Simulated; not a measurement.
SiHF₄: several calculations on one system

**1. Relaxation**

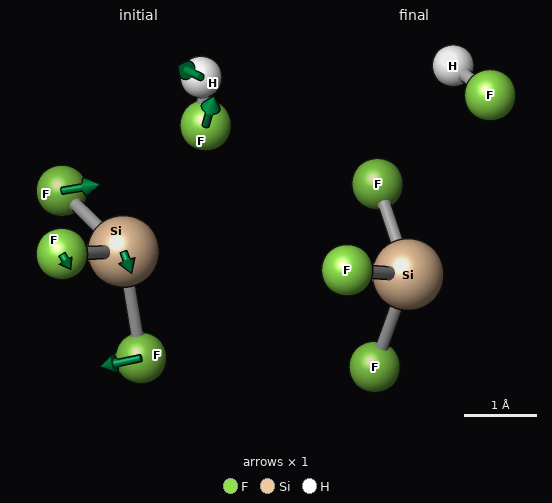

The structure of SiHF₄ (multiplicity 2) (started from a transition state, displaced along its imaginary mode) before (left) and after (right) a relaxation, at one scale. The green arrows give the displacements, at their true length.

A ball-and-stick model, seen from a free direction.

Method: UKS PBE0-D4/def2-TZVP.

Input file:
```yaml
crystal:
  periodic: [false, false, false]
  atoms:
    - {symbol: F, position_ang: [-1.125100, -0.896932, 0.719174]}
    - {symbol: Si, position_ang: [0.603223, 0.159071, -0.114286]}
    - {symbol: F, position_ang: [0.113818, -0.062017, -1.621412]}
    - {symbol: F, position_ang: [0.049917, 1.590259, 0.339520]}
    - {symbol: F, position_ang: [2.197652, 0.131006, -0.038994]}
    - {symbol: H, position_ang: [-1.839509, -0.921287, 0.715898]}
basis:
  gaussian: {orbitals: def2-TZVP}
magnetization: {spin_polarized: true, initial_magnetization: 1}
hamiltonian: {xc: pbe0, dispersion: d4}
relax: {f_tol: 0.005, max_steps: 200}
```

Launched with:
```bash
dft run in.yaml --threads 8 --pin off --events-out ev --progress --plain --max-ram 19148MiB
```

**Describe what moved and what it gained.**

Over 27 accepted moves (32 points after the start) the energy falls by 65.8 kcal/mol. The largest force component goes from 28 to 0.0016 eV/Å. The line search rejected the trial steps at points 4, 13, 15, 28, 31 of the run, counted from 0. The largest move after the best rigid fit is that of F5, 0.64 Å. By element the largest moves are F 0.64 Å, H 0.61 Å, Si 0.35 Å. Some distances before and after: F1–Si2 2.190 → 2.922 Å, F1–H6 0.715 → 0.924 Å, Si2–F3 1.600 → 1.580 Å, Si2–F4 1.600 → 1.594 Å. Among the angles between lasting bonds that change: F4–Si2–F5 110.3° → 106.4°, F3–Si2–F5 110.3° → 107.5°.

**2. Relaxation**

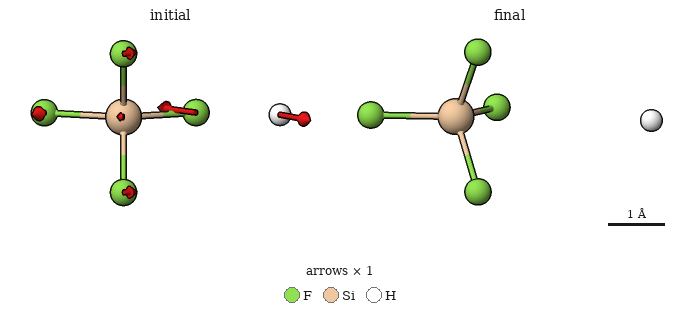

The structure of SiHF4 (multiplicity 2) (started from a transition state, displaced along its imaginary mode) before (left) and after (right) a relaxation, at one scale. The red arrows give the displacements, at their true length.

Style: ball-and-stick. Shown face on.

All numbers below come from an electronic-structure code, UKS PBE0-D4/def2-TZVP.

Input
```yaml
crystal:
  periodic: [false, false, false]
  atoms:
    - {symbol: F, position_ang: [-0.557354, -0.739944, 0.605076]}
    - {symbol: Si, position_ang: [0.431288, 0.109993, -0.078530]}
    - {symbol: F, position_ang: [0.139920, -0.059714, -1.601067]}
    - {symbol: F, position_ang: [0.077061, 1.571206, 0.334735]}
    - {symbol: F, position_ang: [2.001546, 0.069465, 0.006801]}
    - {symbol: H, position_ang: [-2.092460, -0.950906, 0.732885]}
basis:
  gaussian: {orbitals: def2-TZVP}
magnetization: {spin_polarized: true, initial_magnetization: 1}
hamiltonian: {xc: pbe0, dispersion: d4}
relax: {f_tol: 0.005, max_steps: 200}
```

Run as
```bash
dft run in.yaml --threads 8 --pin off --events-out ev --progress --plain --max-ram 19148MiB
```

Question: Describe what moved and what it gained.

Answer: Over 11 geometry steps the energy falls by 27.9 kcal/mol. Largest force component: 4.2 eV/Å at the start, 0.0036 eV/Å at the end. The atom that moves furthest after the best rigid fit is F1 (1.05 Å). By element the largest moves are F 1.05 Å, H 1.02 Å, Si 0.15 Å. Among the contacts that change: F1–Si2 1.472 → 1.562 Å, Si2–F5 1.573 → 1.562 Å. Among the angles between lasting bonds that change: F1–Si2–F5 129.1° → 109.4°, F3–Si2–F5 103.7° → 109.4°, F1–Si2–F3 105.4° → 109.5°.

**3. Reaction**

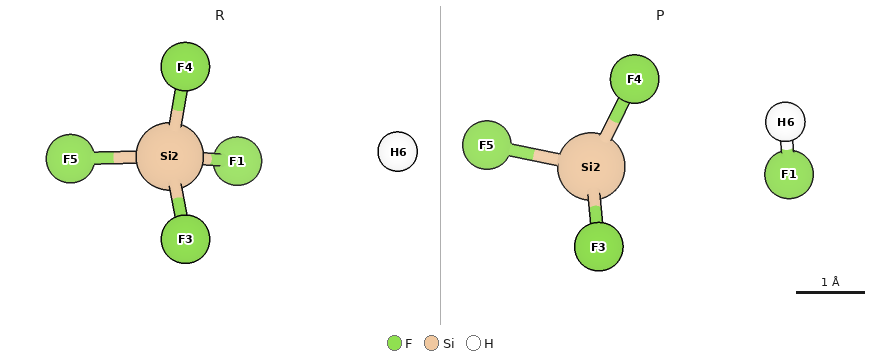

Reactant (R) and product (P) of one elementary step of SiHF$_{4}$ (multiplicity 2). A ball-and-stick model, seen face on.

Stationary points at PBE0-D4/def2-TZVP, single-point energies with CCSD(T)/CBS, RPA@PBE, wB97X-V, r2SCAN0-D4 (def2-TZVPP where no basis is named). The energies are electronic, without zero-point or thermal terms, and both ends are the minima reached downhill from the saddle, with any fragments still in contact. CCSD(T)/CBS stands for a frozen-core estimate: MP2 correlation extrapolated from def2-TZVPP and def2-QZVPP, CCSD(T) minus MP2 from the smaller set.

R:
```xyz
6

F     0.3452   -1.0912    0.9325
Si    0.5875    0.0919   -0.0577
F    -0.0260   -0.2592   -1.4504
F    -0.0881    1.3853    0.4992
F     2.1229    0.3334   -0.2125
H    -2.9416   -0.4601    0.2890
```

P:
```xyz
6

F    -1.6239   -1.2172    0.6328
Si    0.9060    0.0104   -0.1619
F     0.3440   -0.2058   -1.6228
F    -0.0624    1.0453    0.5668
F     2.3102    0.7305   -0.2942
H    -1.8739   -0.3630    0.8794
```

### Predict the saddle point between them and the barrier.

Counted by bonded pieces, R holds H + SiF₄ and P holds HF + SiF₃. From R over the saddle to P, a bond forms: F1–H6 (3.41 → 1.13 → 0.92 Å). A bond breaks: F1–Si2 (1.56 → 1.82 → 2.92 Å). The saddle has one imaginary mode, 1319i cm⁻¹. With CCSD(T)/CBS the barrier is 57.1 kcal/mol from R and 33.5 kcal/mol from P, and P lies 23.6 kcal/mol above R.

```
      level  barrier from R (kcal/mol)  barrier from P (kcal/mol)  P less R (kcal/mol)
CCSD(T)/CBS                       57.1                       33.5                 23.6
    RPA@PBE                       52.3                       30.6                 21.7
    wB97X-V                       55.1                       32.0                 23.1
 r2SCAN0-D4                       50.4                       28.6                 21.8
```

Against CCSD(T)/CBS, wB97X-V comes closest on the barrier from R (−2.0 kcal/mol) and r2SCAN0-D4 misses most (−6.7 kcal/mol).

Saddle geometry:

```xyz
6

F    -0.8412   -0.8184    0.6621
Si    0.5173    0.1345   -0.0964
F     0.1269   -0.0609   -1.6112
F     0.0635    1.5807    0.3371
F     2.0996    0.1002   -0.0161
H    -1.9660   -0.9361    0.7244
```

The saddle point in the same view, with dashed sticks for the bonds that form or break:

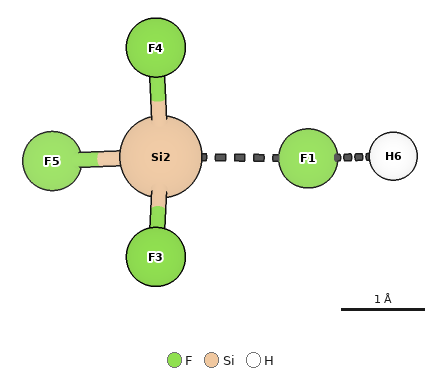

Limits of the set-up: the start holds two separate molecules, 3.4 Å apart at their closest, whose relative position is a soft coordinate.

Timing: 14 of the runs behind this (inputs of 6 atoms) needed 2.1 to 46 s of wall time each (median 3.5 s), on 8 threads of Arm Neoverse V1. Of these: r2SCAN0-D4/def2-TZVPP (3 runs), 2.5 to 2.6 s each; wB97X-V/def2-TZVPP (3 runs), 3.3 to 4.4 s each; PBE0-D4/def2-TZVP (2 runs), 18 to 46 s each; PBE0-D4/def2-TZVP vibrational analysis (3 runs), 32 to 33 s each. Each time covers all that its run computed. The hosts were shared, and the program was a development build.
